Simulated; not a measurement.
# Phonon-limited resistivity of SrNiPt in the AlB2 type

Question: is the lattice of SrNiPt in the AlB2 type stable, and if so, what are its coupling constant and resistivity?

Program: an electronic-structure code. Level of theory: DFT PBE, scalar-relativistic, plane waves, PAW; PAW set soft_1. Results are calculated unless marked as measured.

The structure was built from a prototype and need not be the compound's stable phase.

## (1) Set-up

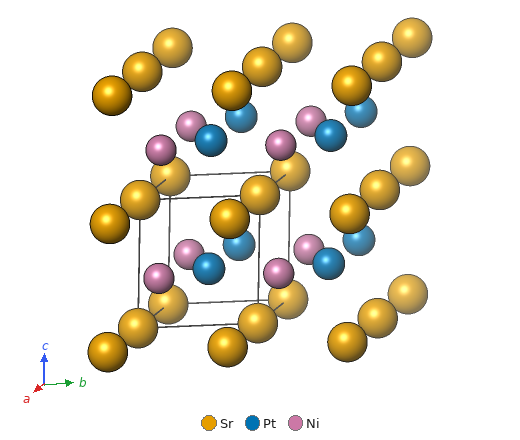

The starting structure, seen slightly off an axis (strontium orange, platinum blue, nickel pink). 2×2×2 cells are drawn. Some periodic images of atoms are drawn too.

## (2) Rough relaxation

The start is far from rest, so a relaxation with loose thresholds does the first part.

input.yaml

```yaml
crystal:
  lattice:
    - [4.4871, 0.0, 0.0]
    - [-2.24355, 3.88594, 0.0]
    - [0.0, 0.0, 4.71145]
  atoms:
    - { symbol: Sr, position: [0.0, 0.0, 0.0] }
    - { symbol: Pt, position: [0.33333333, 0.66666667, 0.5] }
    - { symbol: Ni, position: [0.66666667, 0.33333333, 0.5] }
kpoints:
  mp_grid: { grid: [6, 6, 4] }
hamiltonian:
  xc: pbe
  pseudopotentials: { kind: paw, paw: { folder: soft_1 } }
scf:
  occupations: { method: gaussian, width: 0.1 }
output:
  forces: true
  stress: true
  eigenvalues: true
relax:
  adjacent_minimum: "off"
  f_tol: 0.05
  max_steps: 80
  cell: { stress_tol: 0.5 }
```

Run with:

```console
$ dft run input.yaml --threads 4 --pin off --max-ram 12288MiB --backend cpu --events-out ev --progress --plain --runs-dir out
```

Numbers of over 12 decimals in the logs are rounded to 6 here.

What it wrote:

```text
The last accepted step is kept in <dir> (removed where the run ends without a failure and the disk answers)
Engine: dft, x86_64-unknown-linux-gnu
Pseudopotentials: kind: paw
Pseudopotential: Sr, paw, valence charge 10, recommended cutoff 420 eV (normal), soft_1/Sr.paw
Pseudopotential: Pt, paw, valence charge 18, recommended cutoff 420 eV (normal), soft_1/Pt.paw
Pseudopotential: Ni, paw, valence charge 18, recommended cutoff 420 eV (normal), soft_1/Ni.paw
Functional definition: PBE
  parameter kappa = 0.804
  parameter beta = 0.066725
  exchange = pbe_x(kappa = kappa, mu = beta*pi^2/3)
  correlation = pbe_c(beta = beta)
Crystal: 3 atoms, lattice volume = 82.152 Å³
Basis set: ecut = 420 eV, 1617 PW (Γ), exchange–correlation on 60×60×64 points (8 copies of the dense FFT grid, shifted against one another)
Bands: 28, of which v1, the nominal top of the filled ones, is band 23 counted from 1 (22 counted from 0)
Symmetry: 12 space group operations
Space group: P-6m2 (ITA 187), of the structure as read, at distance tolerance 4.3e-5 Å
k-points: 21 of 144 (time reversal used)
Non-local potential: Sr, projectors of the file, l = 0: 3, l = 1: 2, l = 2: 2
Non-local potential: Pt, projectors of the file, l = 0: 3, l = 1: 2, l = 2: 2, l = 3: 1
Non-local potential: Ni, projectors of the file, l = 0: 3, l = 1: 2, l = 2: 3, l = 3: 1
PAW form: soft (Blöchl's): semilocal exchange-correlation on the pseudo side does not see the compensation charge
PAW one-centre angular grid: Sr, 110 points (default); XC on 64 Gauss nodes
PAW one-centre angular grid: Pt, 590 points (default); XC on 64 Gauss nodes
PAW one-centre angular grid: Ni, 590 points (default); XC on 64 Gauss nodes
Initial density: superposition of atomic densities (chi_scale 0.1, normalization cell, long waves kept (reshape's long-wave potential 0.00 eV rms))
Initial wavefunctions: pseudopotential atomic-orbital guess
Functional: x = pbe(κ = 0.804, μ = 0.219515), c = pbe(β = 0.066725)
SCF iter   1: F=—  HF=-21918.300814 eV  |F-HF|=—  |Δ(HF+E_count)|=         —  Δρ=2.56e-1  dr2=8.62e1  ethr=3.10e-3  ⟨swp⟩=7.3  Hψ=3011  notcnv=0
preconditioner: auto → Kerker (q_TF=auto, 2.477 Å⁻¹)  [metal: Δε(μ)=0.041 eV  Ē_g=8.274 eV  σ=0.100 eV  W_gap=0.22  n_scr=20 (ndim 8)  ℏωp=21.7 eV  f_vac=0.000  D(μ)=3.91/eV (n_scr^D=28)]
SCF iter   2: F=—  HF=-21912.073932 eV  |F-HF|=—  |Δ(HF+E_count)|=    6.23e0  Δρ=1.28e-1  dr2=1.74e1  ethr=3.10e-3  ⟨swp⟩=3.6  Hψ=1503  notcnv=0  defer=5
SCF iter   3: F=—  HF=-21909.911763 eV  |F-HF|=—  |Δ(HF+E_count)|=    2.16e0  Δρ=4.39e-2  dr2=3.10e0  ethr=3.10e-3  ⟨swp⟩=3.0  Hψ=1385  notcnv=0  defer=9
SCF iter   4: F=—  HF=-21909.547356 eV  |F-HF|=—  |Δ(HF+E_count)|=   3.64e-1  Δρ=1.94e-2  dr2=4.21e-1  ethr=3.10e-3  ⟨swp⟩=2.4  Hψ=932  notcnv=0  defer=9
SCF iter   5: F=—  HF=-21909.485458 eV  |F-HF|=—  |Δ(HF+E_count)|=   6.19e-2  Δρ=1.74e-2  dr2=1.76e-1  ethr=9.16e-4  ⟨swp⟩=3.0  Hψ=910  notcnv=0  defer=11
SCF iter   6: F=—  HF=-21909.484597 eV  |F-HF|=—  |Δ(HF+E_count)|=   8.61e-4  Δρ=5.20e-3  dr2=1.62e-2  ethr=3.83e-4  ⟨swp⟩=2.0  Hψ=672  notcnv=0  defer=11
SCF iter   7: F=—  HF=-21909.484464 eV  |F-HF|=—  |Δ(HF+E_count)|=   1.33e-4  Δρ=1.00e-3  dr2=1.34e-3  ethr=3.52e-5  ⟨swp⟩=1.0  Hψ=578  notcnv=0  defer=11
SCF iter   8: F=—  HF=-21909.484182 eV  |F-HF|=—  |Δ(HF+E_count)|=   2.82e-4  Δρ=8.55e-4  dr2=8.33e-4  ethr=2.90e-6  ⟨swp⟩=2.6  Hψ=934  notcnv=0  defer=11
SCF iter   9: F=—  HF=-21909.484068 eV  |F-HF|=—  |Δ(HF+E_count)|=   1.14e-4  Δρ=1.54e-4  dr2=2.62e-5  ethr=1.81e-6  ⟨swp⟩=2.1  Hψ=725  notcnv=0  defer=11
SCF iter  10: F=—  HF=-21909.484074 eV  |F-HF|=—  |Δ(HF+E_count)|=   5.94e-6  Δρ=2.89e-5  dr2=1.20e-6  ethr=5.69e-8  ⟨swp⟩=2.3  Hψ=875  notcnv=0  defer=11
SCF iter  11: F=—  HF=-21909.484074 eV  |F-HF|=—  |Δ(HF+E_count)|=   2.51e-7  Δρ=2.38e-5  dr2=4.37e-7  ethr=2.60e-9  ⟨swp⟩=2.0  Hψ=982  notcnv=0  defer=11
SCF iter  12: F=—  HF=-21909.484074 eV  |F-HF|=—  |Δ(HF+E_count)|=   1.00e-7  Δρ=1.11e-5  dr2=1.15e-7  ethr=9.51e-10  ⟨swp⟩=2.0  Hψ=706  notcnv=0  defer=11
SCF iter  13: F=-21909.484074 eV  HF=-21909.484074 eV  |F-HF|=4.44e-9  |Δ(HF+E_count)|=   2.58e-9  Δρ=2.80e-6  dr2=1.01e-8  ethr=2.17e-10  ⟨swp⟩=8.9  Hψ=2450  notcnv=0
SCF 1 converged in 13 iterations: F = -21909.484074 eV  dr2 = 1.01e-8
  greatest PAW one-centre occupation: 1.001 electrons in one spin orbital (limit 2), on the Ni atom at site 2 (counted from 0), in its partial waves of l = 1
relax step   1: F+E_penalty+E_count = -21909.48407433 eV  Δ(F+E_penalty+E_count) = +0.000e0 eV  max|allowed force component| = 5.474e-17 eV/Å  Δτ_max = 0.0000 Å  P = -10.333 GPa  Ω = 82.152 Å³  (13 SCF iters, dr2 threshold 1.00e-7 eV, accepted)
Crystal: 3 atoms, lattice volume = 71.774 Å³
Basis set: ecut = 420 eV, 1413 PW (Γ), exchange–correlation on 60×60×64 points (8 copies of the dense FFT grid, shifted against one another)
Initial density: handed on by an earlier stage of this run
Initial wavefunctions: those handed on with the density
iter 1 solved again at ethr=1.70e-3 eV; its pass at ethr=3.10e-3 eV (dr2=7.81e-1 eV) is discarded
SCF iter   1: F=—  HF=-21910.140820 eV  |F-HF|=—  |Δ(HF+E_count)|=         —  Δρ=2.37e-2  dr2=7.81e-1  ethr=1.70e-3  ⟨swp⟩=1.0  Hψ=3453  notcnv=0
preconditioner: auto → Resta (q_TF=auto, 2.533 Å⁻¹)  ε∞=9.2  [insulator: Δε(μ)=0.208 eV  Ē_g=8.084 eV  σ=0.100 eV  W_gap=0.66  n_scr=20 (ndim 8)  ℏωp=23.2 eV  f_vac=0.000  D(μ)=1.09/eV (n_scr^D=2)  ε∞_Penn≈9.2]
SCF iter   2: F=—  HF=-21910.044239 eV  |F-HF|=—  |Δ(HF+E_count)|=   9.66e-2  Δρ=1.06e-2  dr2=1.65e-1  ethr=1.70e-3  ⟨swp⟩=1.8  Hψ=622  notcnv=0
SCF iter   3: F=—  HF=-21910.018644 eV  |F-HF|=—  |Δ(HF+E_count)|=   2.56e-2  Δρ=1.80e-3  dr2=3.92e-3  ethr=3.59e-4  ⟨swp⟩=1.9  Hψ=807  notcnv=0
SCF iter   4: F=—  HF=-21910.017755 eV  |F-HF|=—  |Δ(HF+E_count)|=   8.89e-4  Δρ=3.79e-4  dr2=1.30e-4  ethr=8.52e-6  ⟨swp⟩=2.8  Hψ=1227  notcnv=0  defer=1
SCF iter   5: F=—  HF=-21910.017737 eV  |F-HF|=—  |Δ(HF+E_count)|=   1.88e-5  Δρ=1.14e-4  dr2=1.33e-5  ethr=2.83e-7  ⟨swp⟩=2.7  Hψ=923  notcnv=0  defer=1
SCF iter   6: F=—  HF=-21910.017737 eV  |F-HF|=—  |Δ(HF+E_count)|=   1.81e-7  Δρ=9.83e-5  dr2=5.71e-6  ethr=2.89e-8  ⟨swp⟩=2.0  Hψ=879  notcnv=0  defer=1
SCF iter   7: F=—  HF=-21910.017737 eV  |F-HF|=—  |Δ(HF+E_count)|=   6.87e-8  Δρ=4.67e-5  dr2=9.98e-7  ethr=1.24e-8  ⟨swp⟩=2.0  Hψ=686  notcnv=0  defer=1
SCF iter   8: F=-21910.017737 eV  HF=-21910.017737 eV  |F-HF|=2.40e-8  |Δ(HF+E_count)|=   6.66e-8  Δρ=7.06e-6  dr2=6.41e-8  ethr=6.52e-10  ⟨swp⟩=9.0  Hψ=2777  notcnv=0
SCF 2 converged in 8 iterations: F = -21910.017737 eV  dr2 = 6.41e-8
relax step   2: F+E_penalty+E_count = -21910.01773654 eV  Δ(F+E_penalty+E_count) = -5.337e-1 eV  max|allowed force component| = 2.359e-16 eV/Å  Δτ_max = 0.0000 Å  P = -4.834 GPa  Ω = 71.774 Å³  energy of the carried Pulay correction = +1.983e-3 eV  (8 SCF iters, dr2 threshold 3.00e-7 eV, accepted)
Crystal: 3 atoms, lattice volume = 64.135 Å³
Basis set: ecut = 420 eV, 1203 PW (Γ), exchange–correlation on 60×60×64 points (8 copies of the dense FFT grid, shifted against one another)
iter 1 solved again at ethr=8.69e-4 eV; its pass at ethr=3.10e-3 eV (dr2=4.00e-1 eV) is discarded
SCF iter   1: F=—  HF=-21910.149473 eV  |F-HF|=—  |Δ(HF+E_count)|=         —  Δρ=1.83e-2  dr2=4.04e-1  ethr=8.69e-4  ⟨swp⟩=1.0  Hψ=3092  notcnv=0
preconditioner: auto → Resta (q_TF=auto, 2.581 Å⁻¹)  ε∞=9.4  [insulator: Δε(μ)=0.216 eV  Ē_g=8.447 eV  σ=0.100 eV  W_gap=0.71  n_scr=20 (ndim 8)  ℏωp=24.5 eV  f_vac=0.000  D(μ)=1.10/eV (n_scr^D=8)  ε∞_Penn≈9.4]
SCF iter   2: F=—  HF=-21910.094350 eV  |F-HF|=—  |Δ(HF+E_count)|=   5.51e-2  Δρ=8.54e-3  dr2=9.26e-2  ethr=8.69e-4  ⟨swp⟩=1.9  Hψ=628  notcnv=0
SCF iter   3: F=—  HF=-21910.079369 eV  |F-HF|=—  |Δ(HF+E_count)|=   1.50e-2  Δρ=1.58e-3  dr2=1.75e-3  ethr=2.01e-4  ⟨swp⟩=2.0  Hψ=737  notcnv=0
SCF iter   4: F=—  HF=-21910.078983 eV  |F-HF|=—  |Δ(HF+E_count)|=   3.86e-4  Δρ=5.80e-4  dr2=2.41e-4  ethr=3.81e-6  ⟨swp⟩=2.2  Hψ=1099  notcnv=0
SCF iter   5: F=—  HF=-21910.078969 eV  |F-HF|=—  |Δ(HF+E_count)|=   1.42e-5  Δρ=3.44e-4  dr2=5.47e-5  ethr=5.25e-7  ⟨swp⟩=2.0  Hψ=950  notcnv=0
SCF iter   6: F=—  HF=-21910.078959 eV  |F-HF|=—  |Δ(HF+E_count)|=   9.48e-6  Δρ=8.31e-5  dr2=5.33e-6  ethr=1.19e-7  ⟨swp⟩=2.0  Hψ=751  notcnv=0
SCF iter   7: F=—  HF=-21910.078959 eV  |F-HF|=—  |Δ(HF+E_count)|=   7.31e-7  Δρ=3.73e-5  dr2=7.34e-7  ethr=1.16e-8  ⟨swp⟩=2.2  Hψ=846  notcnv=0
SCF iter   8: F=-21910.078959 eV  HF=-21910.078959 eV  |F-HF|=6.02e-9  |Δ(HF+E_count)|=   3.23e-9  Δρ=5.71e-6  dr2=2.03e-8  ethr=6.52e-10  ⟨swp⟩=9.0  Hψ=2724  notcnv=0
SCF 3 converged in 8 iterations: F = -21910.078959 eV  dr2 = 2.03e-8
relax step   3: F+E_penalty+E_count = -21910.07895869 eV  Δ(F+E_penalty+E_count) = -6.122e-2 eV  max|allowed force component| = 1.820e-16 eV/Å  Δτ_max = 0.0000 Å  P = +3.217 GPa  Ω = 64.135 Å³  energy of the carried Pulay correction = +3.556e-3 eV  (8 SCF iters, dr2 threshold 3.00e-7 eV, accepted)
[...]
relax step   4: F+E_penalty+E_count = -21910.10117519 eV  Δ(F+E_penalty+E_count) = -2.222e-2 eV  max|allowed force component| = 7.864e-17 eV/Å  Δτ_max = 0.0000 Å  P = -0.391 GPa  Ω = 66.815 Å³  energy of the carried Pulay correction = +2.967e-3 eV  (7 SCF iters, dr2 threshold 3.00e-7 eV, accepted)
Basis set: ecut = 420 eV, 1281 PW (Γ), exchange–correlation on 60×60×60 points (8 copies of the dense FFT grid, shifted against one another)
Initial wavefunctions: pseudopotential atomic-orbital guess (no wavefunctions were taken with the density)
iter 1 solved again at ethr=1.43e-5 eV; its pass at ethr=3.10e-3 eV (dr2=6.57e-3 eV) is discarded
SCF iter   1: F=—  HF=-21910.097366 eV  |F-HF|=—  |Δ(HF+E_count)|=         —  Δρ=4.27e-4  dr2=3.36e-5  ethr=1.43e-5  ⟨swp⟩=2.7  Hψ=4149  notcnv=0
eigensolver tolerance schedule: the retry pair's looser diagonalisation over-reported the residual by 194.53 of it (diagonalisation noise at 9.07 of the residual, at the tolerance the schedule requests for it); recorded, not acted on — ethr = c·dr2/N_el stays at c = 1.0e-1
preconditioner: auto → Resta (q_TF=auto, 2.564 Å⁻¹)  ε∞=9.2  [insulator: Δε(μ)=0.141 eV  Ē_g=8.377 eV  σ=0.100 eV  W_gap=0.66  n_scr=20 (ndim 8)  ℏωp=24.0 eV  f_vac=0.000  D(μ)=1.35/eV (n_scr^D=8)  ε∞_Penn≈9.2]
SCF iter   2: F=—  HF=-21910.097425 eV  |F-HF|=—  |Δ(HF+E_count)|=   5.85e-5  Δρ=3.28e-4  dr2=3.21e-5  ethr=7.31e-8  ⟨swp⟩=2.6  Hψ=1142  notcnv=0
SCF iter   3: F=—  HF=-21910.097411 eV  |F-HF|=—  |Δ(HF+E_count)|=   1.40e-5  Δρ=8.34e-5  dr2=2.67e-6  ethr=6.97e-8  ⟨swp⟩=1.9  Hψ=918  notcnv=0
SCF iter   4: F=—  HF=-21910.097375 eV  |F-HF|=—  |Δ(HF+E_count)|=   3.56e-5  Δρ=1.73e-5  dr2=1.31e-7  ethr=5.79e-9  ⟨swp⟩=2.0  Hψ=686  notcnv=0
SCF iter   5: F=—  HF=-21910.097376 eV  |F-HF|=—  |Δ(HF+E_count)|=   7.67e-8  Δρ=8.22e-6  dr2=4.26e-8  ethr=2.84e-10  ⟨swp⟩=2.0  Hψ=1072  notcnv=0
SCF iter   6: F=-21910.097376 eV  HF=-21910.097376 eV  |F-HF|=2.41e-9  |Δ(HF+E_count)|=  8.66e-10  Δρ=1.91e-6  dr2=2.89e-9  ethr=6.52e-12  ⟨swp⟩=4.3  Hψ=2523  notcnv=0
SCF 5 converged in 6 iterations: F = -21910.097376 eV  dr2 = 2.89e-9
relax step   5: F+E_penalty+E_count = -21910.09737551 eV  Δ(F+E_penalty+E_count) = +3.800e-3 eV  max|allowed force component| = 1.280e-16 eV/Å  Δτ_max = 0.0000 Å  P = -0.388 GPa  Ω = 66.815 Å³  stress off target by 4.62e-1 GPa  SCF on the basis re-selected at this cell (its energy is not comparable with the rows above)  (6 SCF iters)
basis re-selected at this cell: Δ(F+E_penalty+E_count) = +3.800e-3 eV, ΔP = +0.003 GPa vs the last step (what re-selecting the basis moved, of the pressure what is left beyond the Pulay correction that the steps carried, after the strain that the cell walked since its last selection, with what the two solves' SCF thresholds leave and, on support functions, any second-order correction that the steps lacked; it is no measure of the basis error at this ecutwfc). The dense FFT grid was sized anew with the basis: this SCF ran on 30×30×30 points, the steps before it on 30×30×32, so part of this shift can come from that change (see relax.cell in the input reference). [rest of the remark cut]
SCF converged after 6 iterations
Free energy (F): -21910.097376 eV
Harris-Foulkes:  -21910.097376 eV  (|F-HF|=2.41e-9)
Internal energy: -21910.090601 eV  (E = F + TS)
E sigma→0 (E₀):  -21910.093988 eV
Entropy (-TS):   -0.006775 eV (-2.258 meV/atom)
Fermi energy:    11.597799 eV
--- Per-component energies (eV) ---
  E_band       = -768.551022
  E_kinetic    = 1171.503425
  E_local      = -7315.205318  (includes V_loc(G=0)·N_el)
  E_nonlocal   = 322.053903
  E_hartree    = 3296.141696
  E_xc         = -520.026582
  E_vxc        = -571.743990  (∫ρ·V_xc dr)
  E_paw        = -13834.944802  (= ΣΔE_a)
  E_vpaw       = -967.438888  (= ΣTr[D̂ρ^β])
  E_aug_tail   = 0.001992  (compensation charges beyond the density's cutoff)
  E_ewald      = -5029.614916
  E_smearing   = -0.006775  (= −TS)
  E_closure    = 0.000000  (closes the sum)
  Σ components = -21910.097376   (vs F -21910.097376, Δ=0.00e0)
--- Forces (eV/Å), atoms counted from 1 ---
  atom   1  Sr    -0.00000000     0.00000000     0.00000000
  atom   2  Pt    -0.00000000     0.00000000     0.00000000
  atom   3  Ni     0.00000000    -0.00000000     0.00000000
  max |Σ_I F_I| component: 6.01e-17 eV/Å
--- Stress (GPa, compression-positive) ---
       -0.461772       0.000000      -0.000000
        0.000000      -0.461772      -0.000000
       -0.000000      -0.000000      -0.240973
  P = ⅓ Tr σ = -0.3882 GPa (-3.882 kbar)
--- Band table (eV; the first three rows and the last of 21) ---
  k-point 0: bands = [... 19 lower, 10.0993, 11.0058, 11.0258, 11.0258, 14.8012, 14.8717, 14.8824, 14.8824, ... 1 higher]
  k-point 1: bands = [... 19 lower, 10.0586, 11.1041, 11.1041, 11.1206, 12.2446, 15.5188, 15.5188, 16.3320, ... 1 higher]
  k-point 2: bands = [... 19 lower, 10.0315, 10.0315, 11.1742, 11.1742, 11.2749, 16.6557, 16.6557, 17.1845, ... 1 higher]
  k-point 20: bands = [... 19 lower, 10.8175, 10.9763, 11.4439, 11.5315, 12.1118, 13.2119, 13.4787, 13.7431, ... 1 higher]
--- Relaxed structure (4 steps of the walk, 4 accepted, 1 SCFs on fresh bases) ---
  F+E_penalty+E_count = -21910.09737551 eV   max|allowed force component| = 1.280e-16 eV/Å   (the final SCF, on the basis selected at the relaxed cell)
  cell:  # Å, volume = 66.8155 Å³
    - [4.194133, 0.0, 0.0]
    - [-2.097066, 3.632226, 0.0]
    - [0.0, 0.0, 4.385933]
  atoms:
    - { symbol: Sr, position: [0, 0, 0.0] }
    - { symbol: Pt, position: [0.333333, 0.666667, 0.5] }
    - { symbol: Ni, position: [0.666667, 0.333333, 0.5] }
```

Run time: 6.3 s. Hardware: 4 threads of Intel Xeon Platinum 8488C (Sapphire Rapids), shared host; peak memory 0.51 GiB; 22 s of CPU time.

This run has no spin polarisation, although Ni can carry a moment.

Relaxation path:

```
step  energy less that of the first step (eV)  largest force component (eV/Å)  pressure (GPa)  volume (Å³)
   1                                   0.0000                          0.0000          -10.33        82.15
   2                                  -0.5337                          0.0000           -4.83        71.77
   3                                  -0.5949                          0.0000            3.22        64.13
   4                                  -0.6171                          0.0000           -0.39        66.82
  5*                                  -0.6133                          0.0000           -0.39        66.82
```

Relaxation steps marked * repeat the geometry before them on a plane-wave basis chosen anew for their cell, so energy and pressure can jump there.

Forces are held to the 12 operations that the run works with; a distortion that breaks them can't arise in this run.

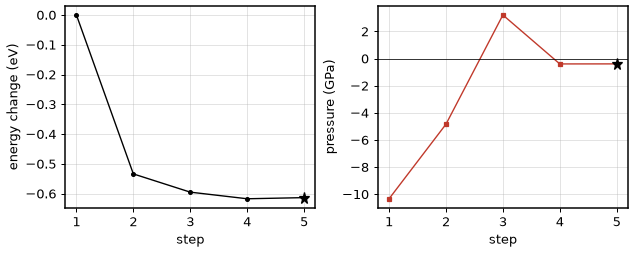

Energy and pressure along the relaxation. Stars mark steps on a basis chosen anew.

```
conventional cell, symmetrised  before  after   change
                         a (Å)   4.487  4.194   -6.5 %
                         b (Å)   4.487  4.194   -6.5 %
                         c (Å)   4.711  4.386   -6.9 %
              volume (Å³/atom)   27.38  22.27  -18.7 %
```

Final coordinates:

```
Sr Pt Ni
1.0
     4.19413    0.00000    0.00000
    -2.09707    3.63223    0.00000
     0.00000    0.00000    4.38593
Sr Pt Ni
1 1 1
Direct
  0.00000 0.00000 0.00000
  0.33333 0.66667 0.50000
  0.66667 0.33333 0.50000
```

Numbers from this step:

```yaml
pressure: -0.3882 GPa
volume_per_atom: 22.27 Å³/atom
metallic_on_mesh: yes
gap_on_the_k_mesh: 0 eV
```

The largest force is now zero by symmetry and the largest stress component 0.46 GPa.

## (3) Relaxing cell and atoms

The structure is brought to rest under this functional.

input.yaml, the sections that differ from step 2:

```yaml
crystal:
  lattice:
    - [4.1941328229, 0.0, 0.0]
    - [-2.0970664114, 3.6322255715, 0.0]
    - [0.0, 0.0, 4.3859328598]
  atoms:
    - { symbol: Sr, position: [0.0, 0.0, 0.0] }
    - { symbol: Pt, position: [0.3333333333, 0.6666666667, 0.5] }
    - { symbol: Ni, position: [0.6666666667, 0.3333333333, 0.5] }
kpoints:
  mp_grid: { grid: [9, 9, 8] }
relax:
  adjacent_minimum: "off"
  f_tol: 0.005
  max_steps: 80
  cell: { stress_tol: 0.05 }
# hamiltonian, scf, output: as in step 2
```

What it wrote:

```text
[the first part of the log is left out]
  E_vxc        = -571.902821  (∫ρ·V_xc dr)
  E_paw        = -13834.831456  (= ΣΔE_a)
  E_vpaw       = -967.239239  (= ΣTr[D̂ρ^β])
  E_aug_tail   = 0.001989  (compensation charges beyond the density's cutoff)
  E_ewald      = -5034.890439
  E_smearing   = -0.007425  (= −TS)
  E_closure    = -0.000000  (closes the sum)
  Σ components = -21910.097342   (vs F -21910.097342, Δ=0.00e0)
[...]
--- Stress (GPa, compression-positive) ---
       -0.000786       0.000000       0.000000
        0.000000      -0.000786       0.000000
        0.000000       0.000000       0.005101
  P = ⅓ Tr σ = 0.0012 GPa (0.012 kbar)
--- Band table (eV; the first three rows and the last of 60) ---
[...]
--- Relaxed structure (3 steps of the walk, 3 accepted, 1 SCFs on fresh bases) ---
[...]
cell:  # Å, volume = 66.5413 Å³
    - [4.186354, -2.88141312684127e-11, 0.0]
    - [-2.093177, 3.625489, 0.0]
    - [0.0, 0.0, 4.384184]
  atoms:
    - { symbol: Sr, position: [0, 0, 0.0] }
    - { symbol: Pt, position: [0.333333, 0.666667, 0.500000] }
    - { symbol: Ni, position: [0.666667, 0.333333, 0.500000] }
```

The job ended after 10 s (4 threads; peak memory 0.53 GiB).

Step by step:

```
step  energy less that of the first step (eV)  largest force component (eV/Å)  pressure (GPa)  volume (Å³)
   1                                   0.0000                          0.0000           -0.36        66.82
   2                                  -0.0004                          0.0000            0.02        66.51
   3                                  -0.0004                          0.0000            0.00        66.54
   4                                  -0.0004                          0.0000            0.00        66.54
```

The log counts 1 steps on a newly chosen plane-wave basis, not all of them marked here; energy and pressure can jump at such steps.

```
conventional cell, symmetrised  before  after  change
                         a (Å)   4.194  4.186  -0.2 %
                         b (Å)   4.194  4.186  -0.2 %
                         c (Å)   4.386  4.384  -0.0 %
              volume (Å³/atom)   22.27  22.18  -0.4 %
```

The relaxed structure:

```cif
data_structure
_symmetry_space_group_name_H-M 'P 1'
_symmetry_Int_Tables_number 1
_cell_length_a 4.1864
_cell_length_b 4.1864
_cell_length_c 4.3842
_cell_angle_alpha 90.000
_cell_angle_beta 90.000
_cell_angle_gamma 120.000
_cell_volume 66.54
loop_
_atom_site_label
_atom_site_type_symbol
_atom_site_fract_x
_atom_site_fract_y
_atom_site_fract_z
_atom_site_occupancy
Sr1 Sr 0.00000 0.00000 0.00000 1
Pt2 Pt 0.33333 0.66667 0.50000 1
Ni3 Ni 0.66667 0.33333 0.50000 1
```

This step gave:

```
pressure        : 0.001176 GPa
volume per atom : 22.18 Å³/atom
```

The largest force is now zero by symmetry and the largest stress component 0.0051 GPa.

(Part 1 of 4 ends here.)

[Logs are printed without paths, hosts, clocks, repeated set-up lines and the standing remarks that a program may print on its own settings, such as how far it seeks lower states.]

[Hosts, paths, dates, database ids (printed as entryN), source tags and the programs' standing remarks are cut or masked in the printed files.]
